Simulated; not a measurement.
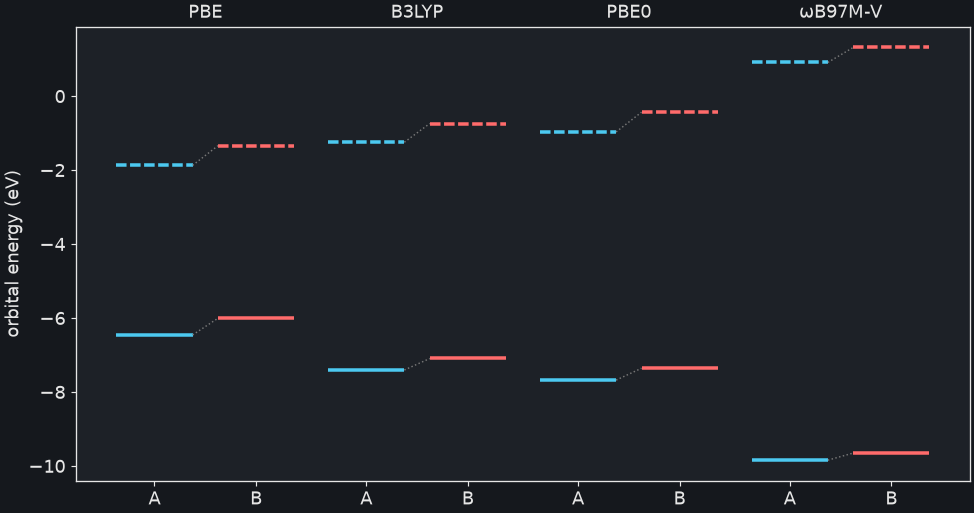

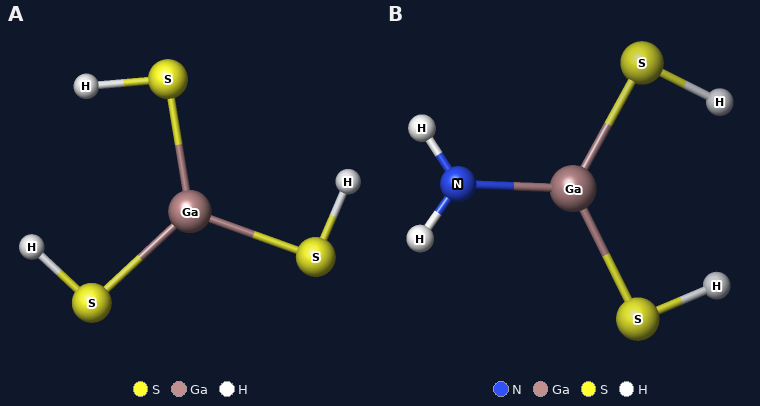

One change: A, GaH₃S₃ (SMILES [SH][Ga]([SH])[SH]), becomes B, GaNH₄S₂ (SMILES [NH2][Ga]([SH])[SH]). SH on Ga is replaced by NH₂. HOMO (solid) and LUMO (dashed) computed in def2-TZVPP at PBE0-D4/def2-TZVP geometries, both minima by their frequencies, gas phase. Empty levels above zero depend strongly on the basis.

### What does the change do to HOMO and LUMO?

PBE: the HOMO rises by 0.45 eV, the LUMO rises by 0.53 eV, and the separation goes from 4.59 to 4.67 eV. B3LYP: the HOMO rises by 0.31 eV, the LUMO rises by 0.51 eV, and the separation goes from 6.16 to 6.35 eV. PBE0: the HOMO rises by 0.32 eV, the LUMO rises by 0.53 eV, and the separation goes from 6.71 to 6.92 eV. ωB97M-V: the HOMO rises by 0.19 eV, the LUMO rises by 0.41 eV, and the separation goes from 10.76 to 10.97 eV.

### Do the functionals agree on the effect?

They agree on the direction for both levels; the HOMO shift lies between 0.19 and 0.45 eV and the LUMO shift between 0.41 and 0.53 eV, while the separations themselves differ by up to 6.3 eV between functionals.
